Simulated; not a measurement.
Input

```
crystal:
  lattice:
    - [-1.4851571166, 1.8720763717, 7.0853970221]
    - [1.4851571166, -1.8720763717, 7.0853970221]
    - [1.4851571166, 1.8720763717, -7.0853970221]
  atoms:
    - { symbol: Pt, position: [0.0, 0.0, 0.0] }
    - { symbol: Au, position: [0.6980022794, 0.6980022794, 0.0] }
    - { symbol: Au, position: [0.3019977206, 0.3019977206, 0.0] }
    - { symbol: O, position: [0.5, 0.0, 0.5] }
    - { symbol: O, position: [0.0952875426, 0.5952875426, 0.5] }
    - { symbol: O, position: [0.9047124574, 0.4047124574, 0.5] }
kpoints:
  mp_grid: { grid: [10, 10, 10] }
hamiltonian:
  xc: r2scan
  dispersion: rvv10
scf:
  occupations: { method: fermi_dirac, width: 0.03 }
relax:
  f_tol: 0.01
  cell: {}
  max_steps: 120
output:
  write_density: true
  write_potential: true
  elf: true
  volumetric_format: npy
```

Command:

```sh
dft run input.yaml --threads 2 --pin off --max-ram 20275MiB --backend cpu --events-out ev --progress --plain --runs-dir out
```

Below, planes, directions and counts refer to the conventional cell (a = 2.98 Å, b = 3.77 Å, c = 14.03 Å, α = 90.00°, β = 90.00°, γ = 90.00°).

The fields are those of the relaxed geometry.

Space group Immm; a cell that goes back to a database of computed crystals (as listed there, or changed since), not necessarily the ambient phase; started from the NaPr2Se3-71 prototype, which need not be the ambient phase.

Computed with DFT, r2SCAN+rVV10, plane waves, PAW.

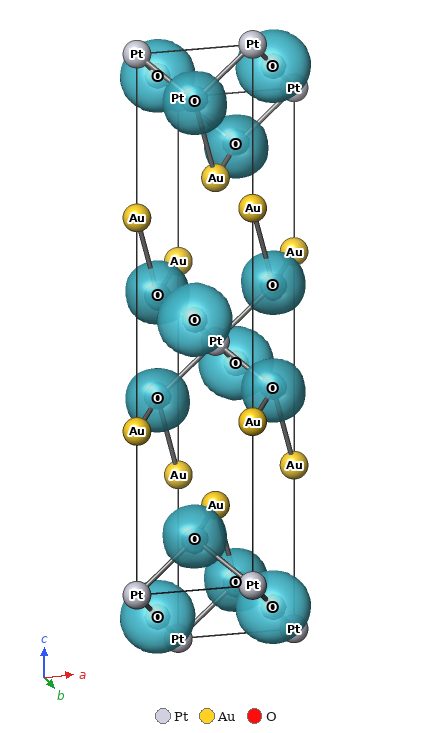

PtAu₂O₃. Isosurface of the electron localisation function at 0.65 (cyan), seen at an oblique angle. Only the valence region is drawn (cores and ρ < 0.01 e/Å³ removed). Sticks mark near contacts.

In a PAW calculation such maps are meaningful between the atoms, not at the nuclei.

Describe the localisation domains.

The ELF exceeds this value in six regions wrapped around O (the valence shell of each), counted in one cell of 12 atoms. Any copies at cell faces, edges or corners count once. Along the contacts the grid gives the following. Pt–O (1.88 Å): the ELF peaks at about 0.75 in the valence shell of O, 0.6 Å from its nucleus, and is about 0.20 at the midpoint. Au–O (2.36 Å): the ELF peaks at about 0.85 in the valence shell of O, 0.6 Å from its nucleus, and drops to about 0.10 between the two atoms.

A run of the r2SCAN+rVV10 relaxation behind this (6 atoms in its input) took 2.9 min of wall time on 2 threads of AMD EPYC 7R13 (Zen 3), with a peak memory of 1.1 GiB. The host was shared with other jobs. The program was a development build.
